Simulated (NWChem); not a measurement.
Run report: BH$_{3}$F (charge −1), excited-state calculation (part 1 of 2)

The run: excited-state calculation of BH$_{3}$F, charge −1, SMILES [BH3-]F. Method and program: CR-EOM-CCSD(T)/pc-0, RHF (NWChem 7.3.0).

The geometry comes from this level: GFN2-xTB.

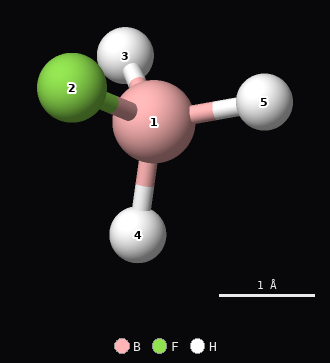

The structure (ball-and-stick view, seen at a tilt; atoms are numbered from 1 in the order of the input). Bond lengths as drawn: B–F 1.45 Å and B–H 1.23 Å.

Input:
```
start mol
title "BFH3 cr-eom-ccsd(t)"
memory stack 880 mb heap 220 mb global 1100 mb
charge -1
geometry units angstroms noautosym nocenter noautoz
  B       -0.035750       0.029280      -0.033890
  F        0.855550      -0.717910       0.826970
  H       -1.067340       0.264210       0.588100
  H       -0.274560      -0.651290      -1.027540
  H        0.522090       1.075700      -0.353640
end
basis spherical bse
  B library pc-0
  F library pc-0
  H library pc-0
end
scf
  thresh 1e-06
  maxiter 60
  direct
end
tce
  scf
  creomsd(t)
  maxiter 100
  nroots 3
end
task tce energy
```

Run as:
```bash
nwchem mol.nw > mol.out
```

Log:
```
Northwest Computational Chemistry Package (NWChem) 7.3.0
             --------------------------------------------------------

           Job information
           ---------------

    nwchem branch   = 7.3.0
    use scalapack   = T
    input           = mol.nw
    prefix          = mol.
    data base       = ./mol.db
    status          = startup
    nproc           =        1

           Memory information
           ------------------

    heap     =     28835840 doubles =      220.0 Mbytes
    stack    =    115343357 doubles =      880.0 Mbytes
    global   =    144179200 doubles =     1100.0 Mbytes (distinct from heap & stack)
    total    =    288358397 doubles =     2200.0 Mbytes
    verify   = yes
    hardfail = no

           Directory information
           ---------------------

  0 permanent = .
  0 scratch   = .

                                NWChem Input Module
                                -------------------

                                BFH3 cr-eom-ccsd(t)
                                -------------------

 Scaling coordinates for geometry "geometry" by  1.889725989
 (inverse scale =  0.529177249)

                             Geometry "geometry" -> ""
                             -------------------------

 Output coordinates in angstroms (scale by  1.889725989 to convert to a.u.)

  No.       Tag          Charge          X              Y              Z
 ---- ---------------- ---------- -------------- -------------- --------------
    1 B                    5.0000    -0.03575000     0.02928000    -0.03389000
    2 F                    9.0000     0.85555000    -0.71791000     0.82697000
    3 H                    1.0000    -1.06734000     0.26421000     0.58810000
    4 H                    1.0000    -0.27456000    -0.65129000    -1.02754000
    5 H                    1.0000     0.52209000     1.07570000    -0.35364000

      Atomic Mass
      -----------

      B                 11.009310
      F                 18.998400
      H                  1.007825

 Effective nuclear repulsion energy (a.u.)      30.2846257418

            Nuclear Dipole moment (a.u.)
            ----------------------------
        X                 Y               Z
 ---------------- ---------------- ----------------
    12.6637908426   -10.6319196652    12.2458023512

            XYZ format geometry
            -------------------
     5
 geometry
 B                    -0.03575000     0.02928000    -0.03389000
 F                     0.85555000    -0.71791000     0.82697000
 H                    -1.06734000     0.26421000     0.58810000
 H                    -0.27456000    -0.65129000    -1.02754000
 H                     0.52209000     1.07570000    -0.35364000

 ==============================================================================
                                internuclear distances
 ------------------------------------------------------------------------------
       center one      |      center two      | atomic units |  angstroms
 ------------------------------------------------------------------------------
    2 F                |   1 B                |     2.73442  |     1.44699
    3 H                |   1 B                |     2.31924  |     1.22729
    4 H                |   1 B                |     2.32025  |     1.22782
    5 H                |   1 B                |     2.32092  |     1.22818
 ------------------------------------------------------------------------------
                         number of included internuclear distances:          4
 ==============================================================================

 ==============================================================================
                                 internuclear angles
 ------------------------------------------------------------------------------
        center 1       |       center 2       |       center 3       |  degrees
 ------------------------------------------------------------------------------
    2 F                |   1 B                |   3 H                |   108.37
    2 F                |   1 B                |   4 H                |   108.36
    2 F                |   1 B                |   5 H                |   108.37
    3 H                |   1 B                |   4 H                |   110.66
    3 H                |   1 B                |   5 H                |   110.53
    4 H                |   1 B                |   5 H                |   110.48
 ------------------------------------------------------------------------------
                            number of included internuclear angles:          6
 ==============================================================================

                      Basis "ao basis" -> "" (spherical)
                      -----
  [basis functions not shown]

 Summary of "ao basis" -> "" (spherical)
 ------------------------------------------------------------------------------
       Tag                 Description            Shells   Functions and Types
 ---------------- ------------------------------  ------  ---------------------
 B                            pc-0                   5        9   3s2p
 F                            pc-0                   5        9   3s2p
 H                            pc-0                   2        2   2s

                                 NWChem SCF Module
                                 -----------------

                                BFH3 cr-eom-ccsd(t)

  ao basis        = "ao basis"
  functions       =    24
  atoms           =     5
  closed shells   =     9
  open shells     =     0
  charge          =  -1.00
  wavefunction    = RHF
  input vectors   = atomic
  output vectors  = ./mol.movecs
  use symmetry    = F
  symmetry adapt  = F

 Summary of "ao basis" -> "ao basis" (spherical)
 ------------------------------------------------------------------------------
       Tag                 Description            Shells   Functions and Types
 ---------------- ------------------------------  ------  ---------------------
 B                            pc-0                   5        9   3s2p
 F                            pc-0                   5        9   3s2p
 H                            pc-0                   2        2   2s

 Forming initial guess at       0.0s

      Superposition of Atomic Density Guess
      -------------------------------------

 Sum of atomic energies:        -125.00319750

 Renormalizing density from      17.00 to     18

      Non-variational initial energy
      ------------------------------

 Total energy =    -129.748418
 1-e energy   =    -246.144809
 2-e energy   =      86.111766
 HOMO         =       0.026634
 LUMO         =       0.481379

 Starting SCF solution at       0.0s

 ----------------------------------------------
         Quadratically convergent ROHF

 Convergence threshold     :          1.000E-06
 Maximum no. of iterations :           60
 Final Fock-matrix accuracy:          1.000E-08
 ----------------------------------------------

              iter       energy          gnorm     gmax       time
             ----- ------------------- --------- --------- --------
                 1     -125.4111242289  1.53D+00  5.72D-01      0.0
                 2     -125.4936559616  3.47D-01  1.26D-01      0.0
                 3     -125.5070601013  1.29D-01  5.54D-02      0.0
                 4     -125.5080339419  6.41D-03  2.51D-03      0.1
                 5     -125.5080387950  1.17D-05  6.10D-06      0.1
                 6     -125.5080387951  4.40D-08  1.72D-08      0.1

       Final RHF  results
       ------------------

         Total SCF energy =   -125.508038795060
      One-electron energy =   -238.623391111232
      Two-electron energy =     82.830726574345
 Nuclear repulsion energy =     30.284625741828

        Time for solution =      0.1s

             Final eigenvalues
             -----------------

              1
    1  -25.9914
    2   -7.3617
    3   -1.2468
    4   -0.4748
    5   -0.3591
    6   -0.3591
    7   -0.3295
    8   -0.1795
    9   -0.1791
   10    0.5031
   11    0.5351
   12    0.5354
   13    0.5898
   14    0.8427
   15    0.8429
   16    1.0734
   17    1.2360
   18    1.3149
   19    1.3157

                       ROHF Final Molecular Orbital Analysis
                       -------------------------------------

 Vector    2  Occ=2.000000D+00  E=-7.361701D+00
              MO Center= -3.6D-02,  2.9D-02, -3.4D-02, r^2= 4.1D-02
   Bfn.  Coefficient  Atom+Function         Bfn.  Coefficient  Atom+Function
  ----- ------------  ---------------      ----- ------------  ---------------
     2      0.712859  1 B  s                  1      0.341988  1 B  s

 Vector    3  Occ=2.000000D+00  E=-1.246818D+00
              MO Center=  7.9D-01, -6.7D-01,  7.7D-01, r^2= 3.9D-01
   Bfn.  Coefficient  Atom+Function         Bfn.  Coefficient  Atom+Function
  ----- ------------  ---------------      ----- ------------  ---------------
    12      0.930580  2 F  s                 11     -0.249412  2 F  s

 Vector    4  Occ=2.000000D+00  E=-4.747818D-01
              MO Center=  2.7D-01, -2.2D-01,  2.6D-01, r^2= 1.8D+00
   Bfn.  Coefficient  Atom+Function         Bfn.  Coefficient  Atom+Function
  ----- ------------  ---------------      ----- ------------  ---------------
     3      0.490280  1 B  s                 12     -0.249089  2 F  s
    16     -0.211051  2 F  px                18     -0.203796  2 F  pz
    13     -0.185493  2 F  px                15     -0.179120  2 F  pz
    17      0.176920  2 F  py                14      0.155505  2 F  py
     2     -0.154328  1 B  s

 Vector    5  Occ=2.000000D+00  E=-3.591331D-01
              MO Center=  6.7D-01, -6.0D-01,  6.8D-01, r^2= 9.8D-01
   Bfn.  Coefficient  Atom+Function         Bfn.  Coefficient  Atom+Function
  ----- ------------  ---------------      ----- ------------  ---------------
    18      0.438614  2 F  pz                15      0.381783  2 F  pz
    16     -0.279752  2 F  px                13     -0.243512  2 F  px
    17      0.171283  2 F  py

 Vector    6  Occ=2.000000D+00  E=-3.590576D-01
              MO Center=  7.2D-01, -5.7D-01,  6.6D-01, r^2= 9.7D-01
   Bfn.  Coefficient  Atom+Function         Bfn.  Coefficient  Atom+Function
  ----- ------------  ---------------      ----- ------------  ---------------
    17      0.436791  2 F  py                14      0.380173  2 F  py
    16      0.328642  2 F  px                13      0.286029  2 F  px

 Vector    7  Occ=2.000000D+00  E=-3.295154D-01
              MO Center=  2.7D-01, -2.3D-01,  2.6D-01, r^2= 1.9D+00
   Bfn.  Coefficient  Atom+Function         Bfn.  Coefficient  Atom+Function
  ----- ------------  ---------------      ----- ------------  ---------------
    16      0.287394  2 F  px                18      0.277380  2 F  pz
    17     -0.241079  2 F  py                13      0.228301  2 F  px
    15      0.220334  2 F  pz                 3      0.200063  1 B  s
    14     -0.191519  2 F  py

 Vector    8  Occ=2.000000D+00  E=-1.794735D-01
              MO Center= -3.4D-01, -1.5D-01,  7.1D-02, r^2= 2.1D+00
   Bfn.  Coefficient  Atom+Function         Bfn.  Coefficient  Atom+Function
  ----- ------------  ---------------      ----- ------------  ---------------
    20      0.415896  3 H  s                 22     -0.340562  4 H  s
    19      0.285463  3 H  s                 18     -0.238225  2 F  pz
    21     -0.233692  4 H  s                  6      0.221907  1 B  pz
    15     -0.185743  2 F  pz

 Vector    9  Occ=2.000000D+00  E=-1.790964D-01
              MO Center=  2.3D-01,  2.4D-01, -1.8D-01, r^2= 2.1D+00
   Bfn.  Coefficient  Atom+Function         Bfn.  Coefficient  Atom+Function
  ----- ------------  ---------------      ----- ------------  ---------------
    24      0.436991  5 H  s                 23      0.299792  5 H  s
    22     -0.283837  4 H  s                 17     -0.235321  2 F  py
     5      0.219522  1 B  py                21     -0.194745  4 H  s
    14     -0.183419  2 F  py                16     -0.179851  2 F  px
     4      0.167787  1 B  px                20     -0.152939  3 H  s

 Vector   10  Occ=0.000000D+00  E= 5.030635D-01
              MO Center= -8.8D-03,  7.0D-03, -8.4D-03, r^2= 3.8D+00
   Bfn.  Coefficient  Atom+Function         Bfn.  Coefficient  Atom+Function
  ----- ------------  ---------------      ----- ------------  ---------------
     3      1.641912  1 B  s                 20     -0.833922  3 H  s
    22     -0.836404  4 H  s                 24     -0.835789  5 H  s
     7     -0.502729  1 B  px                 9     -0.488692  1 B  pz
     8      0.422993  1 B  py                12      0.295066  2 F  s
     2     -0.154606  1 B  s

 Vector   11  Occ=0.000000D+00  E= 5.351214D-01
              MO Center= -1.9D-02,  1.9D-01, -1.8D-01, r^2= 3.9D+00
   Bfn.  Coefficient  Atom+Function         Bfn.  Coefficient  Atom+Function
  ----- ------------  ---------------      ----- ------------  ---------------
    24      2.061707  5 H  s                  8     -1.588016  1 B  py
    22     -1.339236  4 H  s                  7     -1.213863  1 B  px
    20     -0.722210  3 H  s                 17      0.208345  2 F  py
     5     -0.186587  1 B  py                16      0.159221  2 F  px

 Vector   12  Occ=0.000000D+00  E= 5.354370D-01
              MO Center= -2.5D-01,  3.3D-02, -7.8D-02, r^2= 3.9D+00
   Bfn.  Coefficient  Atom+Function         Bfn.  Coefficient  Atom+Function
  ----- ------------  ---------------      ----- ------------  ---------------
    20      1.969275  3 H  s                  9     -1.608277  1 B  pz
    22     -1.610492  4 H  s                  7      1.010726  1 B  px
     8     -0.649150  1 B  py                24     -0.356496  5 H  s
    18      0.210729  2 F  pz                 6     -0.188664  1 B  pz
```

The NWChem run behind this (5 atoms in its input) took 6 s of wall time on one thread of Intel Xeon 6975P-C (Granite Rapids). The host was shared, so the time is rough.
